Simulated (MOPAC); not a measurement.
# Geometry relaxation, with input and output: C$_{2}$H$_{5}$AlBr (part 1 of 2)

The run: geometry relaxation of C$_{2}$H$_{5}$AlBr, multiplicity 2, SMILES [CH2][Al]([CH3])[Br]. Method and program: PM3, unrestricted (MOPAC 23.2.5).

The atoms were displaced at random from an optimised geometry.

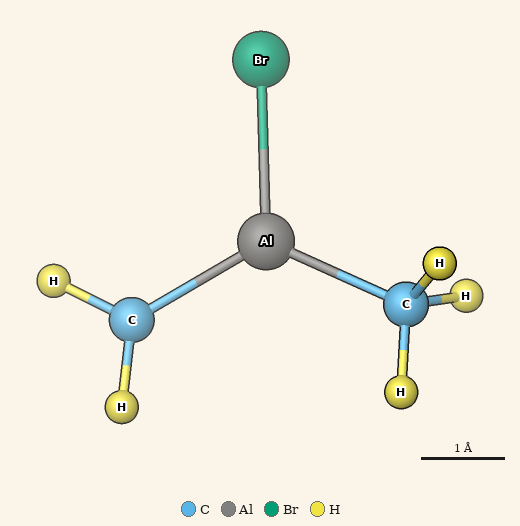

Figure 1. The starting structure (ball-and-stick view, seen at a tilt). Sticks mark near contacts.

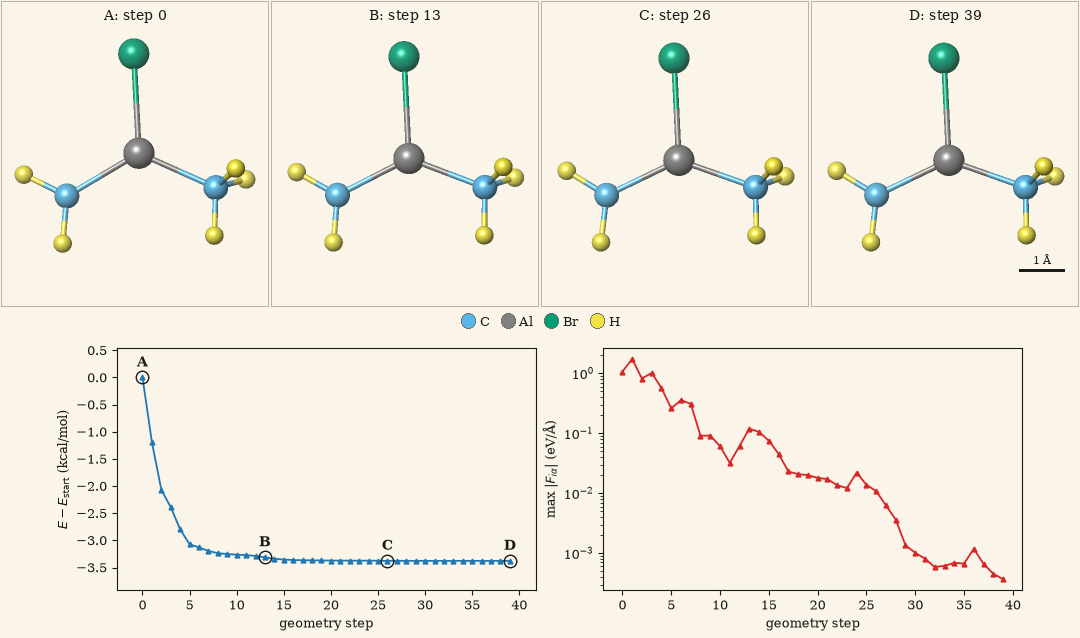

Figure 2. Frames of the relaxation (ball-and-stick view, seen at a tilt) above the curves, on which the letters mark them (steps are counted from 0).

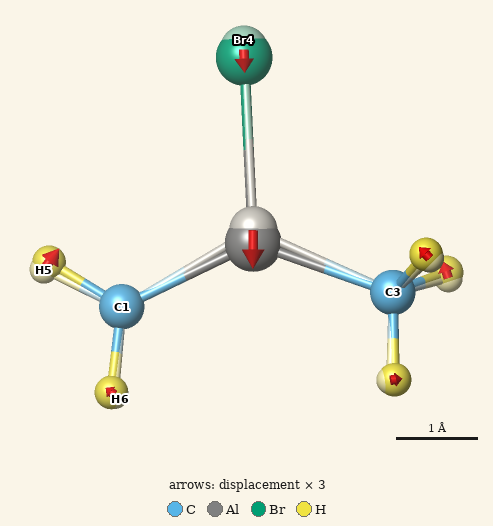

Figure 3. Start (faint) and end (solid) with the displacements as red arrows, magnified 3 times (ball-and-stick view, seen at a tilt). The two geometries are laid on each other by the best rigid fit. After 39 geometry steps the energy has fallen by 3.38 kcal/mol. The largest force component goes from 1.1 to 0.00037 eV/Å. The atom that moves furthest after the best rigid fit is Al2 (0.16 Å). By element the largest moves are Al 0.16 Å, H 0.11 Å, Br 0.10 Å, C 0.02 Å. Among the contacts that change: C1–Al2 1.900 → 1.819 Å, Al2–C3 1.931 → 1.869 Å, Al2–Br4 2.272 → 2.334 Å, C1–H5 1.106 → 1.077 Å. Among the angles that change: C1–Al2–C3 125.4° → 134.9°, C3–Al2–Br4 117.9° → 113.1°, C1–Al2–Br4 116.6° → 112.1°. (Atoms are counted from 1 in the order of the input.)

The input that produced these results follows, with the program's output.

**Input (calc.mop)**
```
PM3 DOUBLET BONDS GNORM=0.02 CYCLES=300 GRADIENTS DISP UHF AUX(PRECISION=9) THREADS=1
C2H5AlBr
[CH2][Al]([CH3])[Br]
C     -0.275047 +1     1.728712 +1    -0.750159 +1
Al    -0.257880 +1    -0.154430 +1    -0.497707 +1
C      0.496269 +1    -1.072768 +1     1.024937 +1
Br    -1.282076 +1    -1.405273 +1    -2.094279 +1
H     -0.739792 +1     2.216407 +1    -1.627870 +1
H      0.165370 +1     2.451512 +1    -0.068689 +1
H     -0.263362 +1    -1.631909 +1     1.574852 +1
H      1.261997 +1    -1.791155 +1     0.705320 +1
H      0.978856 +1    -0.398995 +1     1.742774 +1
```

Launched with:
```bash
mopac calc.mop
```

**Log**
```
MOPAC v23.2.5
PM3 CALCULATION RESULTS

 *  PM3        - The PM3 Hamiltonian to be used
 *  DOUBLET    - SPIN STATE DEFINED AS A DOUBLET
 *  UHF        - UNRESTRICTED HARTREE-FOCK CALCULATION
 *  THREADS=1  - MULTI-THREADING NOT USED
 *  CYCLES=    - DO A MAXIMUM OF 300 STEPS
 *  GNORM      - EXIT WHEN GRADIENT NORM DROPS BELOW 0.020
 *  AUX        - OUTPUT AUXILIARY INFORMATION
 *  GRADIENTS  - ALL GRADIENTS TO BE PRINTED
 *  DISP       - PRINT DISPERSION AND HYDROGEN BOND ENERGIES
 *  BONDS      - FINAL BOND-ORDER MATRIX TO BE PRINTED
PM3 DOUBLET BONDS GNORM=0.02 CYCLES=300 GRADIENTS DISP UHF AUX(PRECISION=9) THREADS=1
 C2H5AlBr
 [CH2][Al]([CH3])[Br]
   ATOM   CHEMICAL          X               Y               Z
  NUMBER   SYMBOL      (ANGSTROMS)     (ANGSTROMS)     (ANGSTROMS)

     1       C         -0.27504700  *   1.72871200  *  -0.75015900  *
     2      Al         -0.25788000  *  -0.15443000  *  -0.49770700  *
     3       C          0.49626900  *  -1.07276800  *   1.02493700  *
     4      Br         -1.28207600  *  -1.40527300  *  -2.09427900  *
     5       H         -0.73979200  *   2.21640700  *  -1.62787000  *
     6       H          0.16537000  *   2.45151200  *  -0.06868900  *
     7       H         -0.26336200  *  -1.63190900  *   1.57485200  *
     8       H          1.26199700  *  -1.79115500  *   0.70532000  *
     9       H          0.97885600  *  -0.39899500  *   1.74277400  *

          CARTESIAN COORDINATES

    NO.       ATOM           X           Y           Z

     1         C         -0.2750      1.7287     -0.7502
     2        Al         -0.2579     -0.1544     -0.4977
     3         C          0.4963     -1.0728      1.0249
     4        Br         -1.2821     -1.4053     -2.0943
     5         H         -0.7398      2.2164     -1.6279
     6         H          0.1654      2.4515     -0.0687
     7         H         -0.2634     -1.6319      1.5749
     8         H          1.2620     -1.7912      0.7053
     9         H          0.9789     -0.3990      1.7428

           Empirical Formula: C2 H5 Al Br  =     9 atoms

      MOLECULAR POINT GROUP   :   Cs

 DOUBLET STATE CALCULATION

          UHF CALCULATION, NO. OF ALPHA ELECTRONS =   12
                           NO. OF BETA  ELECTRONS =   11

          Geometry optimization using EF

          DIAGONAL MATRIX USED AS START HESSIAN

 CYCLE:     1 TIME:   0.008 TIME LEFT:  2.00D  GRAD.:    49.447 HEAT:  6.071684
 CYCLE:     2 TIME:   0.008 TIME LEFT:  2.00D  GRAD.:    65.110 HEAT:  4.878556
 CYCLE:     3 TIME:   0.000 TIME LEFT:  2.00D  GRAD.:    41.273 HEAT:  4.003778
 CYCLE:     4 TIME:   0.000 TIME LEFT:  2.00D  GRAD.:    40.430 HEAT:  3.681522
 CYCLE:     5 TIME:   0.000 TIME LEFT:  2.00D  GRAD.:    21.474 HEAT:  3.273235
 CYCLE:     6 TIME:   0.008 TIME LEFT:  2.00D  GRAD.:    13.257 HEAT:  2.998908
 CYCLE:     7 TIME:   0.000 TIME LEFT:  2.00D  GRAD.:    15.328 HEAT:  2.942208
 CYCLE:     8 TIME:   0.000 TIME LEFT:  2.00D  GRAD.:    11.795 HEAT:  2.877147
 CYCLE:     9 TIME:   0.008 TIME LEFT:  2.00D  GRAD.:     5.428 HEAT:  2.834652
 CYCLE:    10 TIME:   0.000 TIME LEFT:  2.00D  GRAD.:     4.380 HEAT:  2.819436
 CYCLE:    11 TIME:   0.000 TIME LEFT:  2.00D  GRAD.:     2.681 HEAT:  2.807976
 CYCLE:    12 TIME:   0.008 TIME LEFT:  2.00D  GRAD.:     1.695 HEAT:  2.800736
 CYCLE:    13 TIME:   0.000 TIME LEFT:  2.00D  GRAD.:     2.590 HEAT:  2.784664
 CYCLE:    14 TIME:   0.000 TIME LEFT:  2.00D  GRAD.:     4.677 HEAT:  2.758476
 CYCLE:    15 TIME:   0.000 TIME LEFT:  2.00D  GRAD.:     4.650 HEAT:  2.732453
 CYCLE:    16 TIME:   0.008 TIME LEFT:  2.00D  GRAD.:     2.741 HEAT:  2.717898
 CYCLE:    17 TIME:   0.000 TIME LEFT:  2.00D  GRAD.:     1.660 HEAT:  2.709576
 CYCLE:    18 TIME:   0.000 TIME LEFT:  2.00D  GRAD.:     1.150 HEAT:  2.705672
 CYCLE:    19 TIME:   0.000 TIME LEFT:  2.00D  GRAD.:     1.052 HEAT:  2.703436
 CYCLE:    20 TIME:   0.008 TIME LEFT:  2.00D  GRAD.:     0.806 HEAT:  2.701703
 CYCLE:    21 TIME:   0.000 TIME LEFT:  2.00D  GRAD.:     0.610 HEAT:  2.699364
 CYCLE:    22 TIME:   0.008 TIME LEFT:  2.00D  GRAD.:     0.536 HEAT:  2.698773
 CYCLE:    23 TIME:   0.000 TIME LEFT:  2.00D  GRAD.:     0.516 HEAT:  2.697799
 CYCLE:    24 TIME:   0.000 TIME LEFT:  2.00D  GRAD.:     0.531 HEAT:  2.697147
 CYCLE:    25 TIME:   0.000 TIME LEFT:  2.00D  GRAD.:     1.019 HEAT:  2.698012
 CYCLE:    26 TIME:   0.008 TIME LEFT:  2.00D  GRAD.:     0.495 HEAT:  2.694985
 CYCLE:    27 TIME:   0.000 TIME LEFT:  2.00D  GRAD.:     0.385 HEAT:  2.694605
 CYCLE:    28 TIME:   0.000 TIME LEFT:  2.00D  GRAD.:     0.276 HEAT:  2.694059
 CYCLE:    29 TIME:   0.000 TIME LEFT:  2.00D  GRAD.:     0.147 HEAT:  2.693883
 CYCLE:    30 TIME:   0.008 TIME LEFT:  2.00D  GRAD.:     0.082 HEAT:  2.693830
 CYCLE:    31 TIME:   0.000 TIME LEFT:  2.00D  GRAD.:     0.052 HEAT:  2.693801
 CYCLE:    32 TIME:   0.000 TIME LEFT:  2.00D  GRAD.:     0.040 HEAT:  2.693792
 CYCLE:    33 TIME:   0.000 TIME LEFT:  2.00D  GRAD.:     0.032 HEAT:  2.693788
 CYCLE:    34 TIME:   0.008 TIME LEFT:  2.00D  GRAD.:     0.027 HEAT:  2.693787
 CYCLE:    35 TIME:   0.000 TIME LEFT:  2.00D  GRAD.:     0.030 HEAT:  2.693786
 CYCLE:    36 TIME:   0.000 TIME LEFT:  2.00D  GRAD.:     0.027 HEAT:  2.693784
 CYCLE:    37 TIME:   0.008 TIME LEFT:  2.00D  GRAD.:     0.051 HEAT:  2.693775
 CYCLE:    38 TIME:   0.000 TIME LEFT:  2.00D  GRAD.:     0.029 HEAT:  2.693776
 CYCLE:    39 TIME:   0.000 TIME LEFT:  2.00D  GRAD.:     0.022 HEAT:  2.693775
 CYCLE:    40 TIME:   0.000 TIME LEFT:  2.00D  GRAD.:     0.016 HEAT:  2.693776

     GRADIENT =  0.01563 IS LESS THAN CUTOFF =  0.02000

 -------------------------------------------------------------------------------
 PM3 DOUBLET BONDS GNORM=0.02 CYCLES=300 GRADIENTS DISP UHF AUX(PRECISION=9) THREADS=1
 C2H5AlBr
 [CH2][Al]([CH3])[Br]

     GEOMETRY OPTIMISED USING EIGENVECTOR FOLLOWING (EF).
     SCF FIELD WAS ACHIEVED

                              PM3 CALCULATION

          FINAL HEAT OF FORMATION =          2.69378 KCAL/MOL =      11.27076 KJ/MOL

          TOTAL ENERGY            =     -16553.75185 KCAL/MOL = ELECTRONIC ENERGY + CORE-CORE REPULSION
          ENERGY OF ATOMS         =      16556.44563 KCAL/MOL
                              SUM =          2.69378 KCAL/MOL
          DISPERSION ENERGY       =          0.00000 KCAL/MOL
                              SUM =          2.69378 KCAL/MOL = FINAL HEAT OF FORMATION

          TOTAL ENERGY            =       -717.83862 EV
          ELECTRONIC ENERGY       =      -1758.83847 EV
          CORE-CORE REPULSION     =       1040.99985 EV
          COSMO AREA              =        132.54 SQUARE ANGSTROMS
          COSMO VOLUME            =        123.54 CUBIC ANGSTROMS

          GRADIENT NORM           =          0.01563          =       0.00521 PER ATOM
          IONIZATION POTENTIAL    =         10.612704 EV
          ALPHA SOMO LUMO (EV)    =        -10.613 -1.983
          BETA  SOMO LUMO (EV)    =        -11.107 -2.714
          NO. OF ALPHA ELECTRONS  =         12
          NO. OF BETA  ELECTRONS  =         11
          MOLECULAR WEIGHT        =        135.9470         POINT GROUP:  Cs

          MOLECULAR DIMENSIONS (Angstroms)

            Atom       Atom       Distance
            H     7    H     5     4.94345
            H     6   Br     4     4.21025
            H     8    H     5     1.73070

          SCF CALCULATIONS        =         43

          WALL-CLOCK TIME         =      0.109 SECONDS
          COMPUTATION TIME        =      0.109 SECONDS

       FINAL  POINT  AND  DERIVATIVES

   PARAMETER     ATOM    TYPE            VALUE        GRADIENT
      1          1  C    CARTESIAN X    -0.300913     -0.001601  KCAL/ANGSTROM
      2          1  C    CARTESIAN Y     1.689447     -0.000752  KCAL/ANGSTROM
      3          1  C    CARTESIAN Z    -0.804207      0.000430  KCAL/ANGSTROM
      4          2 Al    CARTESIAN X    -0.229285     -0.008483  KCAL/ANGSTROM
      5          2 Al    CARTESIAN Y    -0.086617      0.001422  KCAL/ANGSTROM
      6          2 Al    CARTESIAN Z    -0.418798      0.001322  KCAL/ANGSTROM
      7          3  C    CARTESIAN X     0.476259      0.005486  KCAL/ANGSTROM
      8          3  C    CARTESIAN Y    -1.104263      0.002754  KCAL/ANGSTROM
      9          3  C    CARTESIAN Z     0.980979      0.000894  KCAL/ANGSTROM
     10          4 Br    CARTESIAN X    -1.261063      0.002281  KCAL/ANGSTROM
     11          4 Br    CARTESIAN Y    -1.382112     -0.000412  KCAL/ANGSTROM
     12          4 Br    CARTESIAN Z    -2.062694      0.000796  KCAL/ANGSTROM
     13          5  H    CARTESIAN X    -0.767137     -0.002255  KCAL/ANGSTROM
     14          5  H    CARTESIAN Y     2.078829     -0.003003  KCAL/ANGSTROM
     15          5  H    CARTESIAN Z    -1.694123     -0.001757  KCAL/ANGSTROM
     16          6  H    CARTESIAN X     0.126920      0.001826  KCAL/ANGSTROM
     17          6  H    CARTESIAN Y     2.430448     -0.000474  KCAL/ANGSTROM
     18          6  H    CARTESIAN Z    -0.147296     -0.002615  KCAL/ANGSTROM
     19          7  H    CARTESIAN X    -0.309167      0.001489  KCAL/ANGSTROM
     20          7  H    CARTESIAN Y    -1.689481     -0.001159  KCAL/ANGSTROM
     21          7  H    CARTESIAN Z     1.472548     -0.002832  KCAL/ANGSTROM
     22          8  H    CARTESIAN X     1.223017      0.006275  KCAL/ANGSTROM
     23          8  H    CARTESIAN Y    -1.815049     -0.001267  KCAL/ANGSTROM
     24          8  H    CARTESIAN Z     0.609313      0.002022  KCAL/ANGSTROM
     25          9  H    CARTESIAN X     0.952754     -0.005018  KCAL/ANGSTROM
     26          9  H    CARTESIAN Y    -0.471704      0.002891  KCAL/ANGSTROM
     27          9  H    CARTESIAN Z     1.734770      0.001739  KCAL/ANGSTROM

   ATOM   CHEMICAL          X               Y               Z
  NUMBER   SYMBOL      (ANGSTROMS)     (ANGSTROMS)     (ANGSTROMS)

     1       C         -0.30091263  *   1.68944726  *  -0.80420654  *
     2      Al         -0.22928503  *  -0.08661702  *  -0.41879821  *
     3       C          0.47625872  *  -1.10426273  *   0.98097928  *
     4      Br         -1.26106261  *  -1.38211197  *  -2.06269416  *
     5       H         -0.76713698  *   2.07882867  *  -1.69412336  *
     6       H          0.12691973  *   2.43044843  *  -0.14729646  *
     7       H         -0.30916672  *  -1.68948096  *   1.47254790  *
     8       H          1.22301738  *  -1.81504891  *   0.60931286  *
     9       H          0.95275409  *  -0.47170402  *   1.73477050  *

                             CARTESIAN COORDINATES
```
